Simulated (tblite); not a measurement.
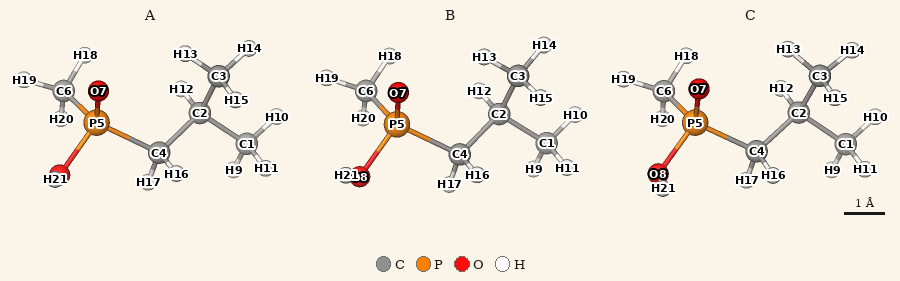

3 geometries from one relaxation of C$_{5}$H$_{13}$O$_{2}$P, in shuffled order. A ball-and-stick model, seen at a tilt.

All numbers below come from tblite, GFN2-xTB geometry optimisation, gas phase. 

**Put them in the order of the run, from the start to the converged end.**

C, A, B. They are steps 0, 19, 76, at +0.188 eV, +0.018 eV relative to the last. The energy falls by 0.188 eV in 76 geometry steps. The largest move after the best rigid fit is that of H21, 0.54 Å. By element the largest moves are H 0.54 Å, C 0.11 Å, O 0.10 Å, P 0.08 Å. Near-neighbour distances that change, for instance: C4–P5 1.786 → 1.837 Å, P5–C6 1.784 → 1.832 Å, P5–O7 1.496 → 1.470 Å, C3–H13 1.108 → 1.086 Å. Among the angles between lasting bonds that change: P5–O8–H21 112.9° → 107.0°, C2–C4–P5 116.7° → 113.7°, H16–C4–H17 105.4° → 108.2°. Groups turn about P5–O8 by about 40°.

Cost: the GFN2-xTB geometry optimisation behind this (21 atoms in its input) needed 0.46 s (wall time) on one thread of Arm Neoverse V2, with a peak memory of 0.18 GiB. The host was shared with other jobs, which can slow a run.
